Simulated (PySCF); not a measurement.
C8H16: single-point calculation

C8H16 (2,2-dimethylhex-3-ene), computed with SCS-MP2/def2-SVP, RHF (PySCF 2.14.0).

The geometry comes from this level: PBE0-D4/def2-TZVP.

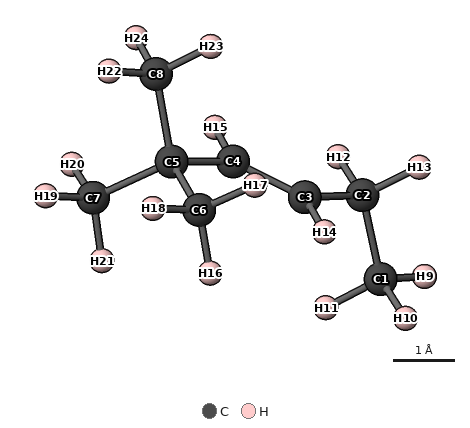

*The structure as given in the input (ball-and-stick view, seen at a tilt; atoms are numbered from 1 in the order of the input).*

Bond lengths as drawn: C–C 1.33 to 1.53 Å and C–H 1.09 to 1.10 Å.

## The input (job.py)
```python
from pyscf import gto, mp

molecule = gto.M(
    atom='start.xyz',
    charge=0,
    spin=0,
    basis='def2-svp',
    max_memory=1860,
    verbose=3,
)

mf = molecule.RHF()
mf.conv_tol = 1e-10
mf.kernel()
if not mf.converged:
    mf = mf.newton().run(mf.mo_coeff, mf.mo_occ)

pt = mp.MP2(mf, frozen=8).run()
etot = mf.e_tot + 1.2 * pt.e_corr_os + pt.e_corr_ss / 3
print('E(%s) = %.9f' % ('SCS-MP2', etot))
```

## File start.xyz
```
24
C8H16
C     -0.436750    -1.674160    -3.053820
C      0.682820    -0.949370    -2.315460
C      0.384480    -0.766910    -0.863770
C      0.282220     0.407390    -0.254620
C     -0.028950     0.669900     1.193710
C     -0.244600    -0.611700     1.986870
C     -1.294210     1.529910     1.264330
C      1.138340     1.453270     1.801550
H     -0.183930    -1.827880    -4.105560
H     -0.629040    -2.654990    -2.610450
H     -1.366660    -1.102550    -3.006870
H      0.865700     0.026220    -2.776340
H      1.610250    -1.525070    -2.425490
H      0.228220    -1.682080    -0.295210
H      0.439240     1.309020    -0.849500
H     -1.081910    -1.190680     1.589250
H      0.645980    -1.244980     1.971470
H     -0.467750    -0.374090     3.030170
H     -1.523470     1.793850     2.300840
H     -1.169550     2.458590     0.700730
H     -2.152070     0.996140     0.848330
H      0.925570     1.716480     2.841770
H      2.057800     0.863480     1.777850
H      1.318280     2.380210     1.250210
```

Hardware: 1 thread of Intel Xeon @ 2.70GHz, 189 GiB of memory available, shared host.

Command:
```bash
OMP_NUM_THREADS=1 python job.py
```

## What the program printed
```
converged SCF energy = -312.026382627594
E(RMP2) = -313.168703187982  E_corr = -1.14232056038771
E(SCS-RMP2) = -313.16971113822  E_corr = -1.14332851062609
E(SCS-MP2) = -313.169711138
```

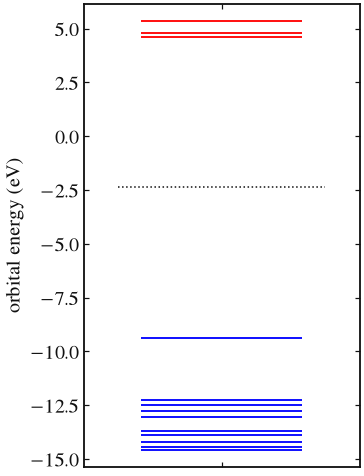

*Orbital energies near the frontier (SCF reference); the dotted line parts filled from empty levels, and levels within 0.02 eV of each other stand side by side.*

Highest filled −9.37 eV, lowest empty 4.63 eV, 14.00 eV apart.

## Results in brief

| quantity | value |
| --- | --- |
| outcome | converged |
| total energy | −313.169711 hartree |
| SCF energy | −312.026383 hartree |
| correlation energy | −1.143329 hartree |
| basis functions | 192 |
| HOMO of the SCF reference | −9.37 eV |
| LUMO of the SCF reference | 4.63 eV |
| wall time | 65 s |
| peak memory | 2.8 GiB |
